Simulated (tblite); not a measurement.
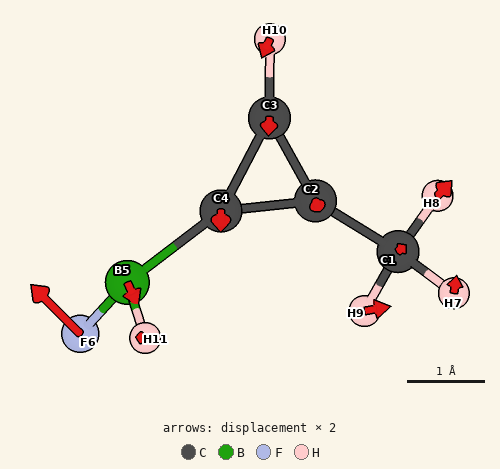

This is a relaxation of C$_{4}$H$_{5}$BF (charge +1). The starting structure is drawn; red arrows show the displacements, 2 times their true length. The two geometries are superimposed by the best rigid fit.

The picture is a ball-and-stick view, seen at a tilt.

The calculation used tblite, GFN2-xTB geometry optimisation, gas phase. 

What did the optimiser do to the structure, and how much energy did it gain?

After 53 geometry steps the energy has fallen by 87.3 kJ/mol. F6 moves most after the best rigid fit: 0.55 Å. By element the largest moves are F 0.55 Å, C 0.19 Å, B 0.18 Å, H 0.18 Å. Some distances before and after: B5–F6 1.446 → 1.288 Å, C1–C2 1.488 → 1.429 Å, C1–H9 1.129 → 1.091 Å, B5–H11 1.210 → 1.173 Å. Bond angles that change, for instance: F6–B5–H11 114.3° → 121.2°, H8–C1–H9 105.2° → 111.5°, C4–B5–H11 112.8° → 119.0°.
